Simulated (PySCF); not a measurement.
Input file:

```
{"job": {"kind": "nmr", "xc": "PBE0", "basis": "pcSseg-1"}, "charge": 0, "multiplicity": 1}
F     -2.672161    -1.282402     0.036087
C     -1.486686    -0.645598     0.023117
C     -1.500173     0.752802     0.076465
C     -0.318439     1.457439     0.065108
C      0.868764     0.739430    -0.002043
S      2.517479     1.249294    -0.039339
N      3.033603    -0.342701    -0.116559
N      2.124587    -1.189469    -0.116864
C      0.869805    -0.680713    -0.054977
C     -0.333269    -1.388172    -0.041549
H     -2.450302     1.260412     0.126362
H     -0.310618     2.534495     0.106628
H     -0.346977    -2.464330    -0.080163
```

Command:

```sh
OMP_NUM_THREADS=1 python probes_run.py task.json out
```

Geometry: GFN2-xTB.

These are results of PBE0/pcSseg-1, SCF density, gas phase, non-relativistic in PySCF, not measurements.

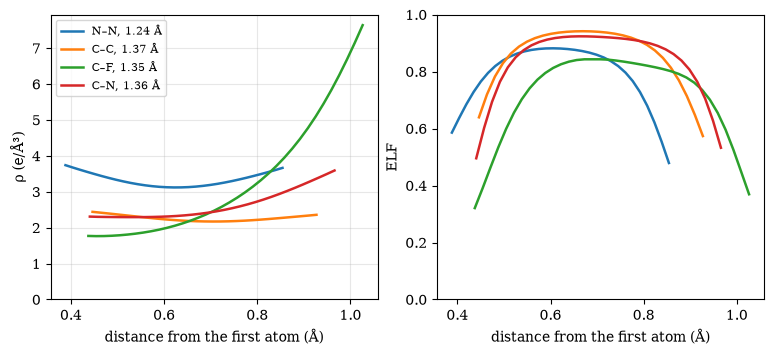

C₆H₃FN₂S (SMILES Fc1ccc2snnc2c1). Total electron density and electron localisation function along straight lines between neighbouring atoms. The curves leave out the atomic cores.

Question: What kind of bonding do the profiles show?

Answer: N–N (1.24 Å): ρ is about 3.1 e/Å³ halfway; the ELF peaks at about 0.90 between the atoms, as expected for a covalent bond.
C–C (1.37 Å): ρ at the midpoint is about 2.2 e/Å³; the ELF peaks at about 0.95 between the atoms; a covalent bond.
C–F (1.35 Å): ρ at the midpoint is about 2.3 e/Å³, with its minimum of 1.8 e/Å³ about 0.5 Å from C; the ELF peaks at about 0.85 between the atoms (a shared but strongly polarised pair).
C–N (1.36 Å): the density is about 2.4 e/Å³ at the midpoint; the ELF peaks at about 0.90 between the atoms (a covalent bond).

The PBE0/pcSseg-1 NMR shielding run behind this (13 atoms in its input) took 1.7 min of wall time on one thread (processor not recorded).
